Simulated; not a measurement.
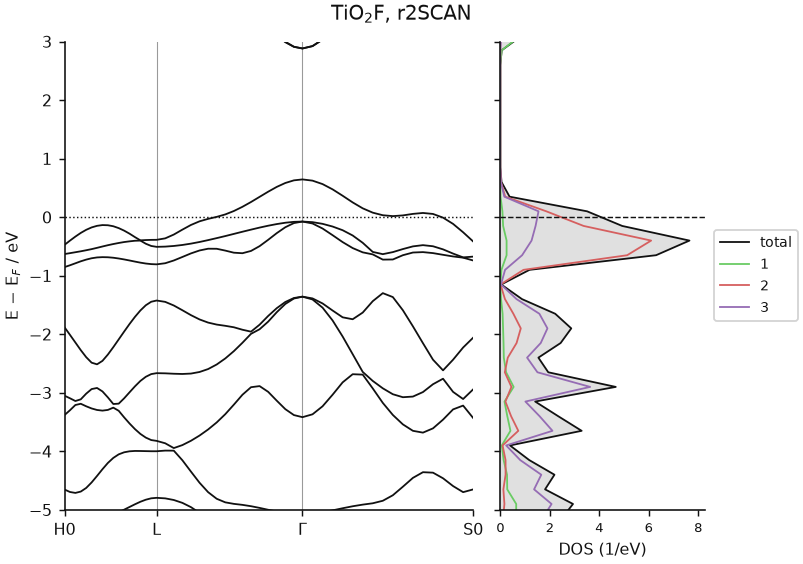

Band structure and density of states. Energies are counted from the Fermi level. The partial curves are projected on Löwdin-orthogonalised atomic shells.

Calculation on TiO$_{2}$F, space group R-3m, 4 atoms in the cell, a structure borrowed from another compound; a = 2.84 Å, b = 2.84 Å, c = 5.24 Å, α = 105.74°, β = 90.00°, γ = 120.00°.

DFT with r2SCAN, PAW plane waves, no spin polarisation, 13×13×7 k mesh, 500 eV cutoff.

Q: Assign each number in the legend. The candidates: F, O, Ti.

A: 1 is Ti; 2 is F; 3 is O.

Q: Does this material conduct, going by its bands?

A: A metal: 1 band crosses the Fermi level along this path.

The structure was built from a prototype or by substitution, so it need not be a known phase. The electron count is odd and the run has no spin polarisation, so a magnetic state may lie lower. The atoms aren't at rest in this cell (largest force 4.1 eV/Å), so the relaxed material can differ. The cell is at 68 GPa in this functional.

The run behind this (4 atoms in its input) took 72 s of wall time on one thread (processor not recorded). The program was a development build.
